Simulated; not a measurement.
**Single-point calculation of WSe (part 1 of 2)**

System: WSe (Pm-3m, 2 atoms in the cell).
Method: DFT PBEsol+U, scalar-relativistic, plane waves, PAW, Ueff = 3 eV on W d.

The structure was built on a prototype by a generator; it need not be a known phase. The run did not end well. It belongs to a series of runs on one base structure; here: large parallel starting moments. Figures and captions count atoms from 1; the log counts them from 0 in places.

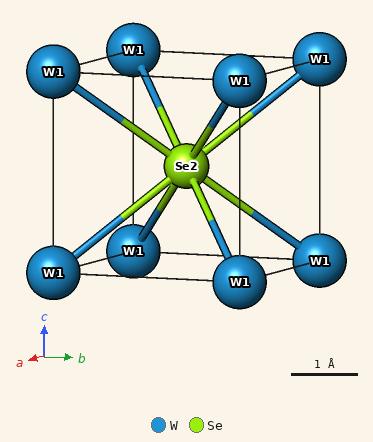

The input geometry (ball-and-stick view of the cell of the calculation, seen slightly off an axis; atoms are numbered from 1 in the order of the input). An atom can appear more than once, as a periodic image.

**Input**
```yaml
crystal:
  lattice:
    - [3.1121418422, 0.0, 0.0]
    - [0.0, 3.1121418422, 0.0]
    - [0.0, 0.0, 3.1121418422]
  atoms:
    - { symbol: W, position: [0.0, 0.0, 0.0], spin: 2.5 }
    - { symbol: Se, position: [0.5, 0.5, 0.5] }
basis:
  ecutwfc: 420
kpoints:
  mp_grid: { grid: [14, 14, 14] }
hamiltonian:
  xc: pbesol
  hubbard: { sites: [{ species: W, l: d, u_eff: 3.0 }] }
scf:
  occupations: { method: gaussian, width: 0.05 }
output:
  forces: true
  stress: true
  eigenvalues: true
  populations: true
magnetization:
  spin_polarized: true
```

Run as:
```bash
dft run input.yaml --threads 1 --pin off --max-ram 2560MiB --backend cpu --events-out ev --progress --plain --runs-dir out
```

**What the program printed**
```
W: projections on atomic orbitals take those of the free atom [Kr 4d10 4f14] 5s2 5p6 5d4 6s2, of charge +0.00 (hamiltonian.pseudopotentials.projection_atoms); the dataset's partial waves leave at most 6.5e-5 of an orbital's norm unspanned inside its sphere
Se: projections on atomic orbitals take those of the free atom [Ar] 3d10 4s2 4p4, of charge +0.00 (hamiltonian.pseudopotentials.projection_atoms); the dataset's partial waves leave at most 2.3e-6 of an orbital's norm unspanned inside its sphere
Engine: dft, aarch64-unknown-linux-gnu
Pseudopotentials: kind: paw
Pseudopotential: W, paw, valence charge 14, recommended cutoff 420 eV (normal), W.paw
Pseudopotential: Se, paw, valence charge 16, recommended cutoff 420 eV (normal), Se.paw
Functional definition: PBEsol
  exchange = pbesol_x
  correlation = pbesol_c
Crystal: 2 atoms, lattice volume = 30.142 Å³
Basis set: ecut = 420 eV, 619 PW (Γ), exchange–correlation on 48×48×48 points (8 copies of the dense FFT grid, shifted against one another)
Bands: 21, of which v1, the nominal top of the filled ones, is band 15 counted from 1 (14 counted from 0)
Symmetry: 48 space group operations
Space group: Pm-3m (ITA 221), of the structure as read, at distance tolerance 3.1e-5 Å
Magnetic group: BNS 221.92 (UNI 1594), of the structure as read, at distance tolerance 3.1e-5 Å
k-points: 120 of 2744
Non-local potential: W, projectors of the file, l = 0: 3, l = 1: 2, l = 2: 2, l = 3: 1
Non-local potential: Se, projectors of the file, l = 0: 2, l = 1: 2, l = 2: 3, l = 3: 1
PAW form: soft (Blöchl's): semilocal exchange-correlation on the pseudo side does not see the compensation charge
PAW frozen core: W, regenerated for the run's functional, and the local potential with it (the file was generated under x = pbe(κ = 0.804, μ = 0.2195149727645171), c = pbe(β = 0.06672455060314922))
PAW frozen core: Se, regenerated for the run's functional, and the local potential with it (the file was generated under x = pbe(κ = 0.804, μ = 0.2195149727645171), c = pbe(β = 0.06672455060314922))
PAW one-centre angular grid: W, 590 points (default); XC on 64 Gauss nodes
PAW one-centre angular grid: Se, 590 points (default); XC on 64 Gauss nodes
Initial density: superposition of atomic densities (chi_scale 0.1, normalization cell)
Starting moments: Σ|m| = 2.5 μB on 1 of 2 sites
Initial wavefunctions: pseudopotential atomic-orbital guess
Functional: x = pbesol(κ = 0.804, μ = 0.12345679012345678), c = pbesol(β = 0.046)
iter 1 solved again at ethr=4.00e-4 eV; its pass at ethr=3.10e-3 eV (dr2=1.20e-1 eV) is discarded
```

Timing: the PBEsol+U single point behind this (2 atoms in its input) was stopped at its time limit after 4.1 min of wall time on one thread of Arm Neoverse V1, with a peak memory of 1.9 GiB. The host was shared, and the program was a development build.
